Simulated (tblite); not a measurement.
**Property calculation of GeHSCl3**

GeHSCl3 (Ge(SH)Cl3), computed with GFN1-xTB, U-SCC (tblite 0.8.0).

The geometry was optimised with GFN1-xTB.

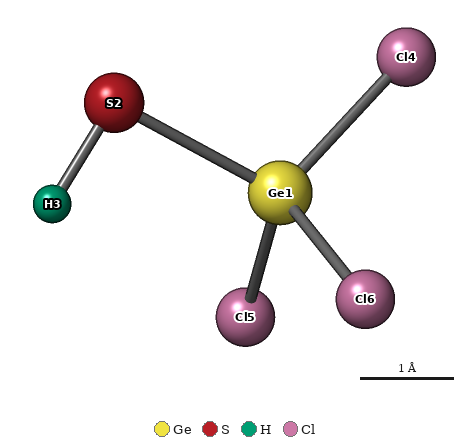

The structure (ball-and-stick view, seen at a tilt; atoms are numbered from 1 in the order of the input). Sticks mark near contacts. Bond lengths as drawn: Cl–Ge 2.11 to 2.13 Å, Ge–S 2.16 Å and H–S 1.32 Å.

### Results in brief

```tsv
quantity	value
outcome	converged
total energy	−18.857569 hartree
basis functions	47
largest force	0.004 eV/Å
HOMO	−11.87 eV
LUMO	−6.45 eV
dipole moment	2.23 D
hardware	1 thread of Arm Neoverse N1, 98 GiB of memory available, shared host
peak memory	0.11 GiB
```

### Input (script.py)
```python
import json
import numpy as np
from tblite.interface import Calculator
from tblite.interface import symbols_to_numbers

symbols = list(map(str, np.loadtxt("input.xyz", skiprows=2, usecols=0, dtype=str, ndmin=1)))
numbers = np.array(symbols_to_numbers(symbols))
positions = np.loadtxt("input.xyz", skiprows=2, usecols=(1, 2, 3), ndmin=2) / 0.52917721

def run(charge, uhf):
    calc = Calculator("GFN1-xTB", numbers, positions, charge=charge, uhf=uhf)
    calc.set("verbosity", 0)
    calc.add("spin-polarization", 1.0)
    return calc.singlepoint()

states = [[0, 0], [0, 2], [0, 4], [0, 6]]  # charge, unpaired electrons
runs = [run(q, n) for q, n in states]
e = np.array([x.get('energy') for x in runs])
for (q, n), x in zip(states, e):
    print(f"charge {q:+d}, {n} unpaired: E = {x:.8f} Eh, relative {(x - e[0]) * 27.211386:.4f} eV")
out = {k: np.asarray(runs[0].get(k)).tolist() for k in ("energy", "gradient", "charges", "dipole", "orbital-energies", "orbital-occupations")}
out.update(symbols=symbols, positions=(positions * 0.529177210903).tolist(), state_energies=e.tolist(), state_charges=[x.get("charges").tolist() for x in runs])
json.dump(out, open("results.json", "w"))
```

### File input.xyz
```
6
start geometry
Ge     0.207898    -0.013843    -0.367923
S      0.259585     0.015378     1.788443
H     -1.042809     0.073561     1.971788
Cl     2.189453    -0.024161    -1.095159
Cl    -0.810502     1.681588    -1.168374
Cl    -0.803625    -1.732523    -1.128775
```

Launched with:
```bash
python script.py
```

### What the program printed
```
charge +0, 0 unpaired: E = -18.85756913 Eh, relative 0.0000 eV
charge +0, 2 unpaired: E = -18.64868320 Eh, relative 5.6841 eV
charge +0, 4 unpaired: E = -18.39325103 Eh, relative 12.6347 eV
charge +0, 6 unpaired: E = -18.07939919 Eh, relative 21.1751 eV
```

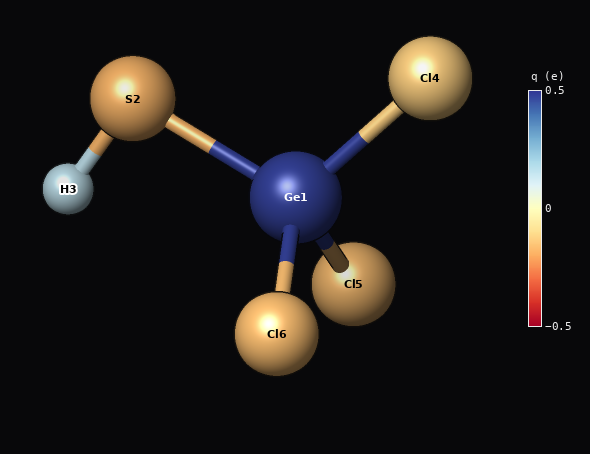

Mulliken charges, as the colour of each atom (ball-and-stick view, seen at a tilt; atoms are numbered from 1 in the order of the input). By element: Ge +0.48, S −0.18, H +0.15 and Cl −0.16 to −0.13 e.

Time and hardware: the tblite run behind this (6 atoms in its input) took 0.3 s (wall time) on one thread of Arm Neoverse N1. The machine was shared with other jobs.
